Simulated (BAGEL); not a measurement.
**C2H3BF (SMILES [H]/[C]=C\BF): UHF/6-31G(d) (density fitting with qzvpp-jkfit, spherical functions)**

Aim: the vertical ionisation energy of C2H3BF at UHF/6-31G* (density fitting with qzvpp-jkfit, spherical functions), from 2 runs. 

The results are computed with BAGEL 1.2.2.

1 further run of the same task is left out (set aside as unsound or not needed).

## 1. Starting point

C2H3BF has 7 atoms, charge 0, and is taken as a doublet. SMILES: `[H]/[C]=C\BF`. Geometry: relaxed at GFN2-xTB.

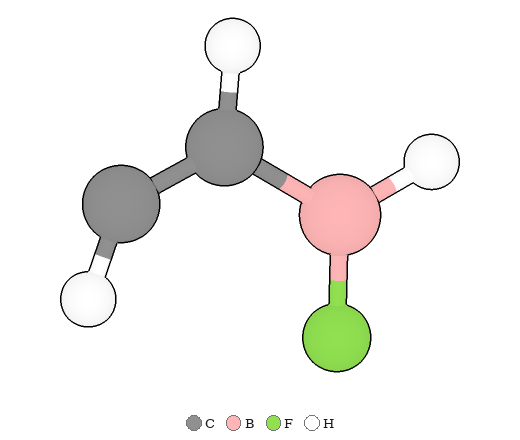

The structure, seen from a chosen angle (carbon grey, boron pink, fluorine green, hydrogen white).

## 2. The energy at UHF/6-31G(d) (density fitting with qzvpp-jkfit, spherical functions)

job.json

```json
{ "bagel" : [

{
  "title" : "molecule",
  "basis" : "6-31gs.json",
  "df_basis" : "qzvpp-jkfit",
  "angstrom" : "true",
  "geometry" : [
    { "atom" : "C", "xyz" : [   -1.058670,    1.087830,   -0.170310 ] },
    { "atom" : "C", "xyz" : [   -0.022110,    0.555310,    0.414520 ] },
    { "atom" : "B", "xyz" : [    0.633300,   -0.796470,   -0.011420 ] },
    { "atom" : "F", "xyz" : [    0.123450,   -1.476110,   -1.015100 ] },
    { "atom" : "H", "xyz" : [   -1.686760,    0.812830,   -0.990720 ] },
    { "atom" : "H", "xyz" : [    0.435300,    1.069120,    1.254490 ] },
    { "atom" : "H", "xyz" : [    1.575490,   -1.252500,    0.518530 ] }
  ]
},
{
  "title" : "uhf",
  "nopen" : 1
},
{
  "title" : "print",
  "file" : "orbitals.molden",
  "orbitals" : "true"
}

]}
```

The basis set 6-31G* is read from a file made from the Basis Set Exchange's data (not shown).

Started as:

```
$ BAGEL_NUM_THREADS=1 BAGEL job.json > job.out
```

Log:

```text
* using 1 threads per process

  ===============================================================
  ===============================================================

  *** Geometry ***

  { "atom" : "C", "xyz" : [     -2.000596,      2.055701,     -0.321839 ] },
  { "atom" : "C", "xyz" : [     -0.041782,      1.049384,      0.783329 ] },
  { "atom" : "B", "xyz" : [      1.196764,     -1.505110,     -0.021581 ] },
  { "atom" : "F", "xyz" : [      0.233287,     -2.789444,     -1.918261 ] },
  { "atom" : "H", "xyz" : [     -3.187514,      1.536026,     -1.872189 ] },
  { "atom" : "H", "xyz" : [      0.822598,      2.020344,      2.370643 ] },
  { "atom" : "H", "xyz" : [      2.977245,     -2.366882,      0.979880 ] },

  Number of auxiliary basis functions:      356

  Since a DF basis is specified, we compute 2- and 3-index integrals:
    o Being stored without compression. Storage requirement is 0.011 GB

  Number of basis functions:       62
  Number of electrons      :       29

    * METHOD: MOLECULE                             0.10

  *** Open-shell HF ***

  === Nuclear Repulsion ===
    91.4713090683

      * DIIS with orbital gradients will be used.

  === UHF iteration (6-31gs.json) ===
      0       -201.41577014          0.04238298           0.04
      1       -201.53257396          0.02353383           0.05
      2       -201.56060185          0.01345678           0.05
      3       -201.57301569          0.00213469           0.05
      4       -201.57482592          0.00091911           0.05
      5       -201.57550714          0.00038533           0.05
      6       -201.57627857          0.00017750           0.05
      7       -201.57680646          0.00011625           0.05
      8       -201.57728485          0.00010437           0.05
      9       -201.57796841          0.00010214           0.04
     10       -201.57818089          0.00010169           0.05
     11       -201.57817922          0.00009575           0.04
     12       -201.57877045          0.00008955           0.05
     13       -201.57901253          0.00008895           0.04
     14       -201.57905085          0.00003517           0.05
     15       -201.57904933          0.00001335           0.05
     16       -201.57905104          0.00000413           0.05
     17       -201.57905128          0.00000089           0.05
     18       -201.57905129          0.00000027           0.05
     19       -201.57905129          0.00000016           0.05
     20       -201.57905129          0.00000008           0.04
     21       -201.57905129          0.00000002           0.05
     22       -201.57905129          0.00000001           0.04
     23       -201.57905129          0.00000001           0.04
     24       -201.57905129          0.00000001           0.04
    * SCF iteration converged.

    * S^2 (UHF) is 0.9653

    * Permanent dipole moment:
           (    0.016521,    -0.234546,    -0.163538) a.u.

    * METHOD: UHF                                  1.21

    * METHOD: PRINT                                0.01

  ===============================================================
```

Run time: 1.5 s. Hardware: 1 thread of Arm Neoverse V2, shared host.

## 3. The singlet cation, same level

job.json

```json
{ "bagel": [

{
  "title": "molecule",
  "basis": "6-31gs.json",
  "df_basis": "qzvpp-jkfit",
  "angstrom": true,
  "geometry": [
    { "atom": "C", "xyz": [   -1.058670,    1.087830,   -0.170310 ] },
    { "atom": "C", "xyz": [   -0.022110,    0.555310,    0.414520 ] },
    { "atom": "B", "xyz": [    0.633300,   -0.796470,   -0.011420 ] },
    { "atom": "F", "xyz": [    0.123450,   -1.476110,   -1.015100 ] },
    { "atom": "H", "xyz": [   -1.686760,    0.812830,   -0.990720 ] },
    { "atom": "H", "xyz": [    0.435300,    1.069120,    1.254490 ] },
    { "atom": "H", "xyz": [    1.575490,   -1.252500,    0.518530 ] }
  ]
},
{
  "title": "hf",
  "charge": 1
},
{
  "title": "print",
  "file": "orbitals.molden",
  "orbitals": true
}

]}
```

The basis set 6-31G* is read from a file made from the Basis Set Exchange's data (not shown).

Started as:

```
$ BAGEL_NUM_THREADS=1 BAGEL job.json > job.out
```

Log:

```text
* using 1 threads per process

  ===============================================================
  ===============================================================

  *** Geometry ***

  { "atom" : "C", "xyz" : [     -2.000596,      2.055701,     -0.321839 ] },
  { "atom" : "C", "xyz" : [     -0.041782,      1.049384,      0.783329 ] },
  { "atom" : "B", "xyz" : [      1.196764,     -1.505110,     -0.021581 ] },
  { "atom" : "F", "xyz" : [      0.233287,     -2.789444,     -1.918261 ] },
  { "atom" : "H", "xyz" : [     -3.187514,      1.536026,     -1.872189 ] },
  { "atom" : "H", "xyz" : [      0.822598,      2.020344,      2.370643 ] },
  { "atom" : "H", "xyz" : [      2.977245,     -2.366882,      0.979880 ] },

  Number of auxiliary basis functions:      356

  Since a DF basis is specified, we compute 2- and 3-index integrals:
    o Being stored without compression. Storage requirement is 0.011 GB

  Number of basis functions:       62
  Number of electrons      :       29

    * METHOD: MOLECULE                             0.10

  *** RHF ***

  === Nuclear Repulsion ===
    91.4713090683

      * DIIS with orbital gradients will be used.

  === RHF iteration (6-31gs.json) ===
      0       -201.06922994          0.02260221           0.02
      1       -201.18139869          0.01392261           0.02
      2       -201.23086183          0.00286773           0.02
      3       -201.23572686          0.00137778           0.02
      4       -201.23677721          0.00078625           0.02
      5       -201.23750567          0.00029063           0.02
      6       -201.23756508          0.00006023           0.02
      7       -201.23756728          0.00001998           0.02
      8       -201.23756750          0.00000768           0.02
      9       -201.23756754          0.00000315           0.02
     10       -201.23756755          0.00000144           0.02
     11       -201.23756755          0.00000059           0.02
     12       -201.23756755          0.00000029           0.02
     13       -201.23756755          0.00000011           0.02
     14       -201.23756755          0.00000006           0.02
     15       -201.23756755          0.00000003           0.02
     16       -201.23756755          0.00000002           0.02
     17       -201.23756755          0.00000002           0.02
     18       -201.23756755          0.00000001           0.02
    * SCF iteration converged.

    * Permanent dipole moment:
           (    0.771254,    -1.912671,    -0.735954) a.u.

    * METHOD: HF                                   0.49

    * METHOD: PRINT                                0.01

  ===============================================================
```

Run time: 0.76 s. Hardware: 1 thread of Arm Neoverse V2, shared host.

## 4. Outcome

At UHF/6-31G* (density fitting with qzvpp-jkfit, spherical functions):

```
                                          quantity          value
                      doublet C2H3BF: total energy  -201.57905 Eh
                     doublet C2H3BF: dipole moment         0.73 D
                              doublet C2H3BF: ⟨S²⟩          0.965
                      singlet cation: total energy  -201.23757 Eh
                       singlet cation: HOMO energy      -19.35 eV
                       singlet cation: LUMO energy       -7.29 eV
                     singlet cation: HOMO–LUMO gap       12.06 eV
vertical ionisation energy (to the singlet cation)       9.292 eV
```

What this shows: The vertical ionisation energy comes to 9.29 eV (214 kcal/mol). Only the singlet of the ionised species was computed; a triplet could lie lower. ⟨S²⟩ (doublet C2H3BF) is 0.97 where a pure doublet has 0.75: the reference is spin-contaminated.
